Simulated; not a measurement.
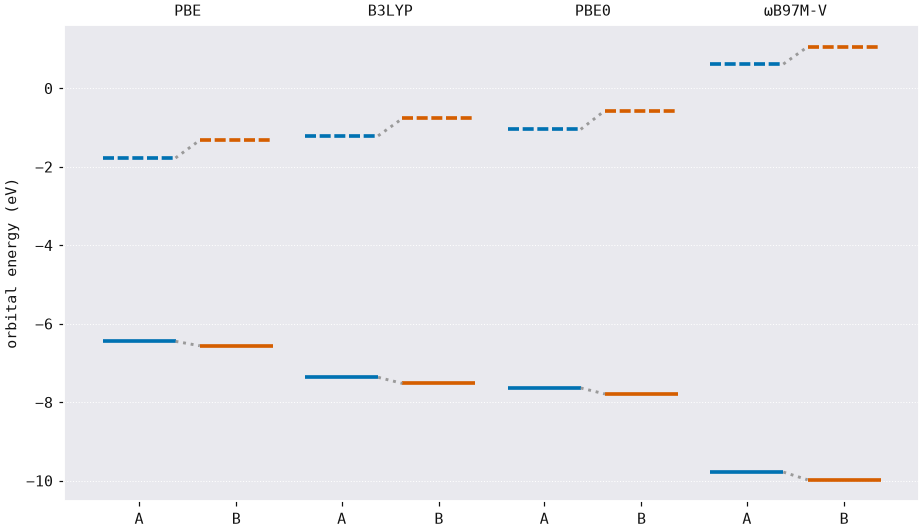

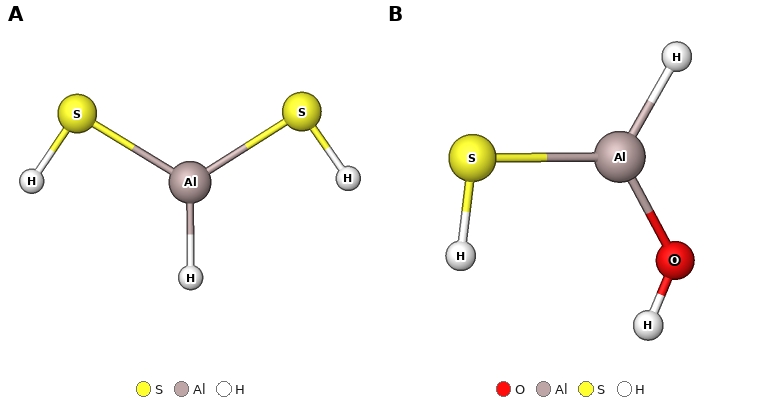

One change: A, AlH₃S₂ (SMILES [SH][AlH][SH]), becomes B, AlH₃SO (SMILES [OH][AlH][SH]). SH on Al is replaced by OH. HOMO (solid) and LUMO (dashed) computed in def2-TZVPP at PBE0-D4/def2-TZVP geometries, both minima by their frequencies, gas phase. Empty levels above zero depend strongly on the basis.

What does the change do to HOMO and LUMO?

PBE: the HOMO falls by 0.11 eV, the LUMO rises by 0.45 eV, and the separation goes from 4.67 to 5.24 eV. B3LYP: the HOMO falls by 0.16 eV, the LUMO rises by 0.44 eV, and the separation goes from 6.15 to 6.75 eV. PBE0: the HOMO falls by 0.15 eV, the LUMO rises by 0.48 eV, and the separation goes from 6.59 to 7.22 eV. ωB97M-V: the HOMO falls by 0.20 eV, the LUMO rises by 0.44 eV, and the separation goes from 10.40 to 11.04 eV.

Do the functionals agree on the effect?

They agree on the direction for both levels; the HOMO shift lies between −0.20 and −0.11 eV and the LUMO shift between 0.44 and 0.48 eV, while the separations themselves differ by up to 5.8 eV between functionals.
